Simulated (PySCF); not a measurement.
```yaml
atoms:
  - { symbol: B, position_ang: [-0.0131, -0.0038, -2.2607] }
  - { symbol: N, position_ang: [0.0119, -0.0321, -0.6613] }
  - { symbol: C, position_ang: [1.0321, 0.5169, 0.0121] }
  - { symbol: C, position_ang: [1.0595, 0.5608, 1.3988] }
  - { symbol: C, position_ang: [-0.0021, 0.0123, 2.1130] }
  - { symbol: C, position_ang: [-1.0560, -0.5612, 1.4056] }
  - { symbol: C, position_ang: [-1.0117, -0.5669, 0.0192] }
  - { symbol: H, position_ang: [1.8324, 0.9219, -0.6086] }
  - { symbol: H, position_ang: [1.9115, 1.0177, 1.9045] }
  - { symbol: H, position_ang: [-0.0069, 0.0280, 3.2049] }
  - { symbol: H, position_ang: [-1.9096, -1.0081, 1.9173] }
  - { symbol: H, position_ang: [-1.7998, -1.0043, -0.5959] }
  - { symbol: H, position_ang: [1.1538, 0.0360, -2.6279] }
  - { symbol: H, position_ang: [-0.6257, 1.0184, -2.5592] }
  - { symbol: H, position_ang: [-0.6092, -1.0118, -2.6178] }
```

Geometry: PBE0-D3(BJ)/def2-SVP.

Level of theory: wB97X-D/def2-SVPD, SCF density, gas phase (PySCF).

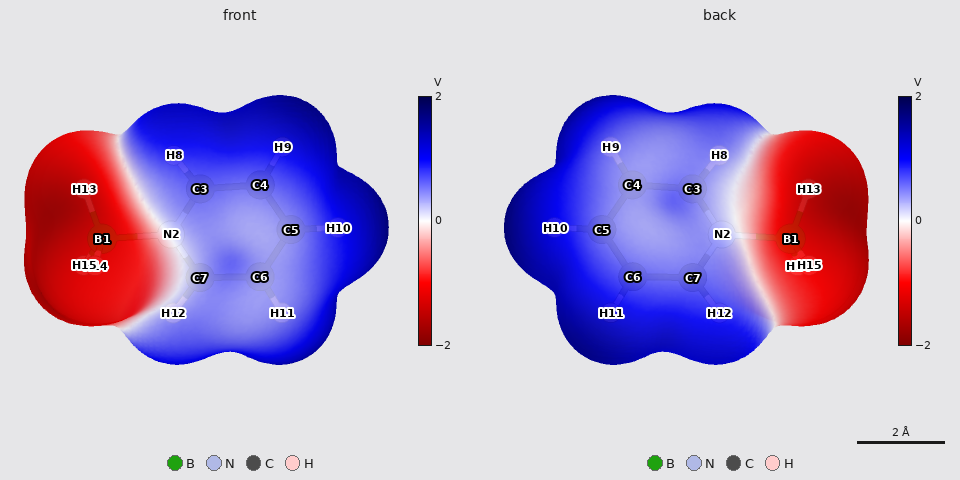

C5H8BN (SMILES [H]B([H])([H])<-n1ccccc1). The electrostatic potential painted on the density surface at 0.002 e/bohr³, seen from the front and from behind; red is negative and blue positive.

### Where is the surface potential most negative and most positive?

The most negative region (about −1.7 V) lies over H14, the most positive (about +1.7 V) over H10.

Cost: the TDDFT wB97X-D/def2-SVPD run behind this (15 atoms in its input) needed 1.7 min of wall time on one thread of AMD EPYC, with a peak memory of 0.92 GiB. The host was shared, so the time is rough.
